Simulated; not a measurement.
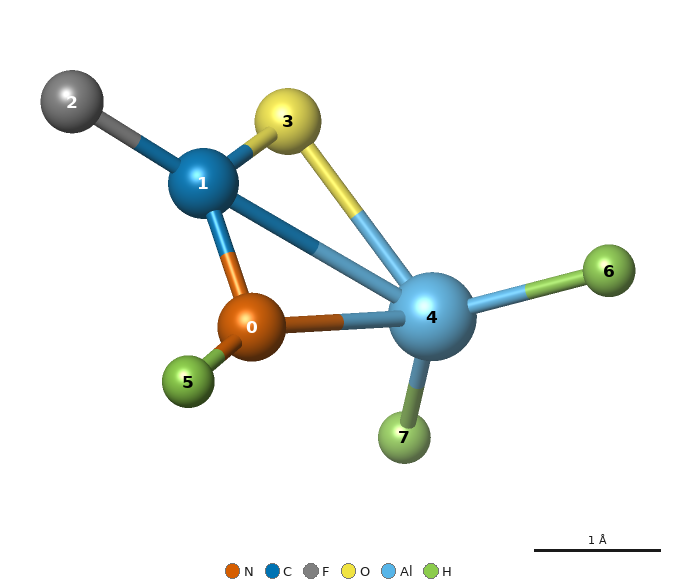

Starting geometry of the run. Atoms are numbered from 0, in the order of the input.

Input:

```yaml
crystal:
  periodic: [false, false, false]
  atoms:
    - {symbol: N, position_ang: [0.407654, -0.352386, 0.799801]}
    - {symbol: C, position_ang: [-0.112448, 0.828950, 0.668519]}
    - {symbol: F, position_ang: [-0.155892, 1.702846, 1.643912]}
    - {symbol: O, position_ang: [-0.591930, 1.133480, -0.453188]}
    - {symbol: Al, position_ang: [-0.076701, -0.624209, -1.070284]}
    - {symbol: H, position_ang: [0.804094, -0.641358, 1.677854]}
    - {symbol: H, position_ang: [1.153886, -0.548164, -2.057000]}
    - {symbol: H, position_ang: [-1.336564, -1.556059, -1.265614]}
basis:
  gaussian: {orbitals: "6-31G*"}
hamiltonian: {xc: {name: revPBE}, dispersion: d3bjatm}
md: {timestep: 0.5 fs, n_steps: 50, ensemble: nvt_nose_hoover, temperature: 1500, initial_velocities: maxwell_boltzmann, seed: 653}
```

It was started with:

```sh
dft run in.yaml --threads 2 --pin off --events-out ev --progress --plain --max-ram 4352MiB
```

What the program printed (its end):

```
mean field -13933.32308662 eV, -512.0401790876 hartree, gradient 2.1e-5 eV, S^2 0.000000; 1 other end points of the search recorded, 0 dependent functions left out
the calculation of the forces begins
reference -13933.32313779 eV, -512.0401809683 hartree; 23, 23 occupied and 62, 62 virtual orbitals, 942 factors
md step    50: t =    25.00 fs  T =   837.2 K  F+E_penalty+E_count = -13933.65319188 eV  E_kin = 0.649261 eV  conserved = -13933.01711261 eV  (28 SCF iters, 3 dispersion substeps)
Total energy: -13933.65324305 eV, -512.0523121129 hartree
Atom 0 at     0.637692    -0.352158     0.789342 Å, force    -1.465419     0.695805     0.012530 eV/Å
Atom 1 at    -0.025403     0.839307     0.620582 Å, force     0.726484    -0.377517     4.280238 eV/Å
Atom 2 at    -0.354654     1.701443     1.715850 Å, force     0.742151    -1.617077    -1.404432 eV/Å
Atom 3 at    -0.410777     1.248935    -0.489409 Å, force    -0.125415    -0.424452    -1.692019 eV/Å
Atom 4 at    -0.169449    -0.674194    -1.081564 Å, force    -0.208549    -0.572342     0.293538 eV/Å
Atom 5 at     0.580872    -0.928423     1.706398 Å, force     0.041398     1.695080    -1.647384 eV/Å
Atom 6 at     0.686540    -0.876738    -2.470360 Å, force    -0.210458     0.174019     0.577650 eV/Å
Atom 7 at    -1.526215    -1.535083    -0.643297 Å, force     0.499809     0.426484    -0.420120 eV/Å
Dipole moment:     0.123653    -0.241365     0.247901 e Å
```

The calculation finished and met its thresholds.

Timing: the run behind this (8 atoms in its input) took 75 s of wall time on 2 threads of Arm Neoverse V1. The host was shared, so the time is rough. The program was a development build.
